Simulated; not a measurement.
**BF3: molecular dynamics**

Aim: follow the molecule's vibrations and see whether its bonds hold. The start is relaxed first. Runs: 250 steps of 2 fs under a Langevin thermostat at 1000 K; 250 steps of 1 fs under a Langevin thermostat at 1500 K. SMILES of the start: FB(F)F.

All numbers below are computed with an electronic-structure code (RKS PBE-D4/def2-SVP).

## 1. The structure to begin with

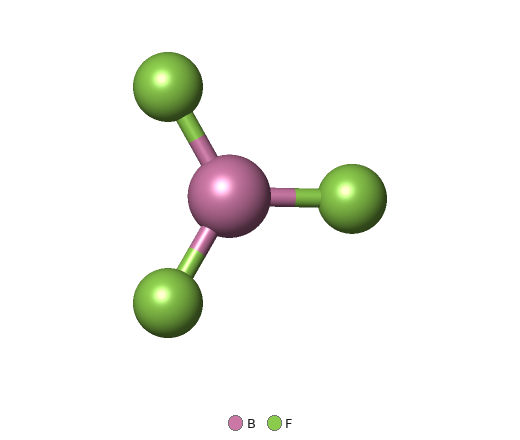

The starting structure, seen from a chosen angle (boron pink, fluorine green).

As a file:

```xyz
4

B     0.0000    0.0000    0.0000
F     0.0000    0.0000    1.3200
F     1.1431    0.0000   -0.6600
F    -1.1431    0.0000   -0.6600
```

## 2. Relaxing the start

The input, input.yaml:

```yaml
crystal:
  periodic: [false, false, false]
  atoms:
    - { symbol: B, position_ang: [0.0, 0.0, 0.0] }
    - { symbol: F, position_ang: [0.0, 0.0, 1.32] }
    - { symbol: F, position_ang: [1.1431, 0.0, -0.66] }
    - { symbol: F, position_ang: [-1.1431, 0.0, -0.66] }
basis:
  gaussian: { orbitals: def2-SVP }
hamiltonian:
  xc: pbe
  dispersion: d4
relax:
  f_tol: 0.02
  max_steps: 40
output:
  orbitals: {}
```

The run is started by

```
$ dft run input.yaml --threads 1 --pin off --max-ram 2048MiB --backend cpu --events-out ev --progress --plain --runs-dir out
```

The program printed (excerpt; [...] marks lines left out):

```text
Warning: RAYON_NUM_THREADS=1 ignored (pool sized by the plan → 1); use --threads N
[...]
Functional definition: PBE
[...]
598 factors; their error is unknown
[...]
mean field -8816.18317057 eV, -323.9887556948 hartree, gradient 3.8e-5 eV, S^2 0.000000; 0 other end points of the search recorded, 0 dependent functions left out
[...]
reference -8816.18319467 eV, -323.9887565807 hartree; 16, 16 occupied and 40, 40 virtual orbitals, 598 factors
relax step   1: F+E_penalty+E_count = -8816.22362746 eV  Δ(F+E_penalty+E_count) = +0.000e0 eV  max|allowed force component| = 1.692e-1 eV/Å  Δτ_max = 0.0000 Å  (22 SCF iters, accepted)
[...]
relax step   2: F+E_penalty+E_count = -8816.22434122 eV  Δ(F+E_penalty+E_count) = -7.138e-4 eV  max|allowed force component| = 6.295e-2 eV/Å  Δτ_max = 0.0020 Å  (23 SCF iters, accepted)
[...]
relax step   3: F+E_penalty+E_count = -8816.22445750 eV  Δ(F+E_penalty+E_count) = -1.163e-4 eV  max|allowed force component| = 3.786e-4 eV/Å  Δτ_max = 0.0012 Å  (17 SCF iters, accepted)
598 factors; their error is unknown
[...]
mean field -8816.18401854 eV, -323.9887868571 hartree, gradient 5.7e-5 eV, S^2 0.000000; 1 other end points of the search recorded, 0 dependent functions left out
[...]
reference -8816.18404263 eV, -323.9887877426 hartree; 16, 16 occupied and 40, 40 virtual orbitals, 598 factors
Total energy: -8816.22448159 eV, -323.9902738469 hartree
Atom 0 at     0.000000     0.000000     0.000002 Å, force    -0.000000     0.000000    -0.000002 eV/Å
Atom 1 at    -0.000000    -0.000000     1.323213 Å, force    -0.000000    -0.000000     0.000378 eV/Å
Atom 2 at     1.145935    -0.000000    -0.661608 Å, force     0.000379    -0.000000    -0.000188 eV/Å
Atom 3 at    -1.145935    -0.000000    -0.661608 Å, force    -0.000379    -0.000000    -0.000188 eV/Å
Dipole moment:     0.000000     0.000000     0.000005 e Å
```

Wall time 3.6 s (1 thread of AMD EPYC 7R43 (Zen 3), shared host); peak memory 0.11 GiB.

The steps of the relaxation:

```csv
step,energy from step 1 (eV),largest force component (eV/Å)
1,0.0000,0.1692
2,-0.0007,0.0630
3,-0.0008,0.0004
```

Step 1 is the start.

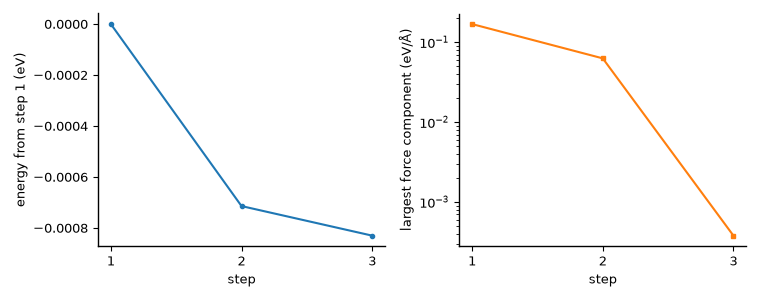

How energy and force went from step to step.

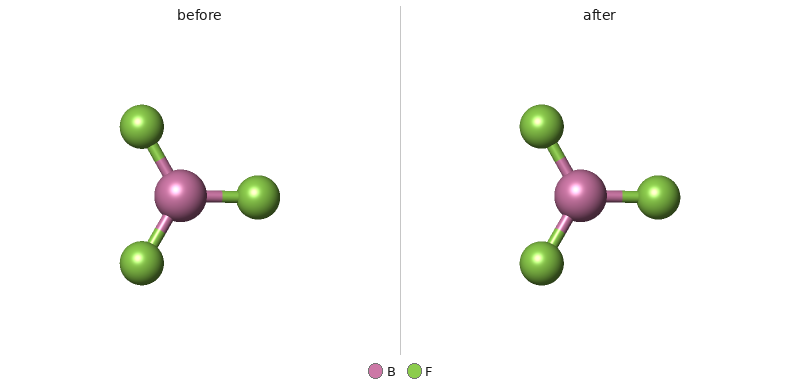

Before and after, at one scale.

After: Bond lengths: B1–F2 1.323 Å, B1–F3 1.323 Å, B1–F4 1.323 Å. Angles: F2–B1–F3 120.0°, F2–B1–F4 120.0°, F3–B1–F4 120.0°.

## 3. Run 1

250 steps of 2 fs under a Langevin thermostat at 1000 K, from the relaxed start.

The input, input.yaml:

```yaml
crystal:
  periodic: [false, false, false]
  atoms:
    - { symbol: B, position_ang: [0.0, 0.0, 2.0e-06] }
    - { symbol: F, position_ang: [0.0, 0.0, 1.323213] }
    - { symbol: F, position_ang: [1.145935, 0.0, -0.661608] }
    - { symbol: F, position_ang: [-1.145935, 0.0, -0.661608] }
basis:
  gaussian: { orbitals: def2-SVP }
hamiltonian:
  xc: pbe
  dispersion: d4
md:
  timestep: 2.0
  n_steps: 250
  ensemble: nvt_langevin
  temperature: 1000.0
  initial_velocities: maxwell_boltzmann
  seed: 400638
  friction: 1.0
```

The run is started by

```
$ dft run input.yaml --threads 1 --pin off --max-ram 2048MiB --backend cpu --events-out ev --progress --plain --runs-dir out
```

The program printed (excerpt; [...] marks lines left out):

```text
Warning: RAYON_NUM_THREADS=1 ignored (pool sized by the plan → 1); use --threads N
[...]
[... 1 set-up line as earlier in the session ...]
[...]
598 factors; their error is unknown
[...]
mean field -8816.18401854 eV, -323.9887868571 hartree, gradient 3.1e-5 eV, S^2 0.000000; 0 other end points of the search recorded, 0 dependent functions left out
[...]
reference -8816.18404263 eV, -323.9887877426 hartree; 16, 16 occupied and 40, 40 virtual orbitals, 598 factors
md step     0: t =     0.00 fs  T =   750.0 K  F+E_penalty+E_count = -8816.22445750 eV  E_kin = 0.387780 eV  (22 SCF iters)
[...]
md step    19: t =    38.00 fs  T =  1165.1 K  F+E_penalty+E_count = -8816.18068343 eV  E_kin = 0.602399 eV  (23 SCF iters, 3 dispersion substeps)
[...]
md step    38: t =    76.00 fs  T =  1496.4 K  F+E_penalty+E_count = -8815.85230106 eV  E_kin = 0.773708 eV  (23 SCF iters, 3 dispersion substeps)
[...]
md step    57: t =   114.00 fs  T =   632.3 K  F+E_penalty+E_count = -8816.02525565 eV  E_kin = 0.326902 eV  (22 SCF iters, 3 dispersion substeps)
[...]
md step    74: t =   148.00 fs  T =   775.0 K  F+E_penalty+E_count = -8815.69446543 eV  E_kin = 0.400726 eV  (23 SCF iters, 3 dispersion substeps)
md step    75: t =   150.00 fs  T =  2526.5 K  F+E_penalty+E_count = -8815.87766975 eV  E_kin = 1.306286 eV  (23 SCF iters, 3 dispersion substeps)
```

## 4. The output, continued: dynamics from the start

Output, continued (excerpt; [...] marks lines left out):

```text
md step    76: t =   152.00 fs  T =   801.1 K  F+E_penalty+E_count = -8815.95994328 eV  E_kin = 0.414211 eV  (24 SCF iters, 3 dispersion substeps)
[...]
md step   100: t =   200.00 fs  T =   638.5 K  F+E_penalty+E_count = -8815.92190043 eV  E_kin = 0.330114 eV  (22 SCF iters, 3 dispersion substeps)
[...]
md step   124: t =   248.00 fs  T =  1124.8 K  F+E_penalty+E_count = -8815.97618256 eV  E_kin = 0.581573 eV  (22 SCF iters, 3 dispersion substeps)
[...]
md step   148: t =   296.00 fs  T =  1008.5 K  F+E_penalty+E_count = -8816.06984164 eV  E_kin = 0.521450 eV  (22 SCF iters, 3 dispersion substeps)
[...]
md step   170: t =   340.00 fs  T =  1773.1 K  F+E_penalty+E_count = -8815.89616201 eV  E_kin = 0.916750 eV  (22 SCF iters, 3 dispersion substeps)
md step   171: t =   342.00 fs  T =   783.2 K  F+E_penalty+E_count = -8815.93400340 eV  E_kin = 0.404929 eV  (23 SCF iters, 3 dispersion substeps)
```

## 5. The log goes on: dynamics from the start

The log, continued (excerpt; [...] marks lines left out):

```text
md step   172: t =   344.00 fs  T =  1250.7 K  F+E_penalty+E_count = -8816.04826885 eV  E_kin = 0.646676 eV  (23 SCF iters, 3 dispersion substeps)
[...]
md step   191: t =   382.00 fs  T =   844.1 K  F+E_penalty+E_count = -8816.02921427 eV  E_kin = 0.436431 eV  (23 SCF iters, 3 dispersion substeps)
[...]
md step   210: t =   420.00 fs  T =   537.8 K  F+E_penalty+E_count = -8815.58938410 eV  E_kin = 0.278065 eV  (23 SCF iters, 3 dispersion substeps)
[...]
md step   229: t =   458.00 fs  T =   996.5 K  F+E_penalty+E_count = -8816.12056887 eV  E_kin = 0.515230 eV  (23 SCF iters, 3 dispersion substeps)
[...]
md step   248: t =   496.00 fs  T =   940.6 K  F+E_penalty+E_count = -8815.89969420 eV  E_kin = 0.486311 eV  (23 SCF iters, 3 dispersion substeps)
md step   249: t =   498.00 fs  T =   612.0 K  F+E_penalty+E_count = -8815.91081059 eV  E_kin = 0.316443 eV  (22 SCF iters, 3 dispersion substeps)
[...]
md step   250: t =   500.00 fs  T =  1298.4 K  F+E_penalty+E_count = -8815.84612360 eV  E_kin = 0.671341 eV  (23 SCF iters, 3 dispersion substeps)
Total energy: -8815.84614790 eV, -323.9763703403 hartree
Atom 0 at     0.098174    -0.367560    -0.060155 Å, force     0.019720     1.153180    -6.125821 eV/Å
Atom 1 at     0.135524    -0.401847     1.160266 Å, force    -0.758261    -0.750824     6.156115 eV/Å
Atom 2 at     1.216889     0.021091    -0.651674 Å, force     0.593076    -0.076993    -0.754852 eV/Å
Atom 3 at    -0.973661    -0.518382    -0.850200 Å, force     0.145465    -0.325363     0.724557 eV/Å
Dipole moment:    -0.028716    -0.064981     0.118933 e Å
```

It took 3.9 min on 1 thread of AMD EPYC 7R43 (Zen 3), shared host; peak memory 0.11 GiB.

## 6. What the atoms did

One step in 13; energies are changes from step 0:

```csv
time (fs),T (K),potential energy change (meV/atom)
0.0,750,0.0
26.0,332,59.2
52.0,523,18.6
78.0,497,122.5
104.0,1147,93.1
130.0,984,68.0
156.0,809,52.8
182.0,727,44.9
208.0,895,40.3
234.0,927,51.8
260.0,373,64.7
286.0,1438,19.6
312.0,1534,59.8
338.0,422,74.1
364.0,329,96.7
390.0,650,126.4
416.0,2303,159.1
442.0,912,49.4
468.0,1355,42.8
494.0,348,84.1
500.0,1298,94.6
```

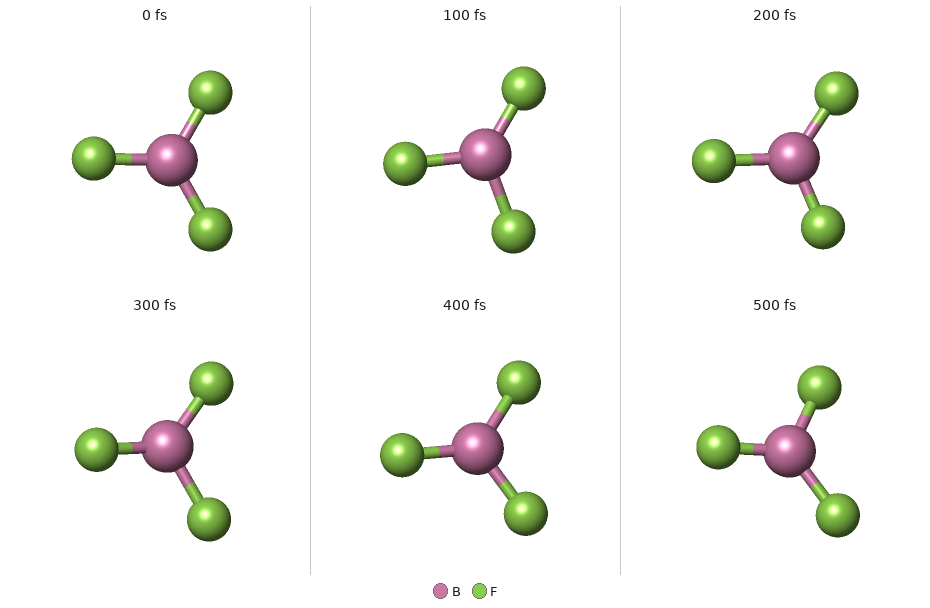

Six frames of the run, seen from a chosen angle. Sticks join atoms within a bonding distance in each frame.

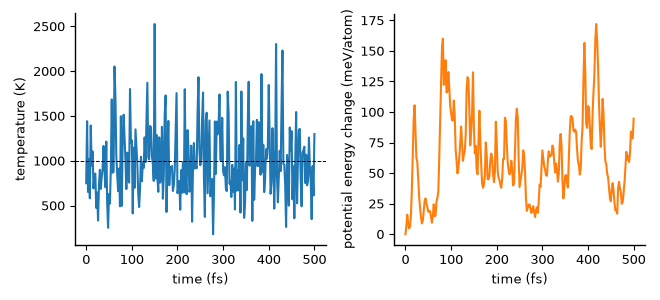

Traces against time; each panel has its own scale. The dashed line is the set temperature.

(Part 1 of 2 ends here.)
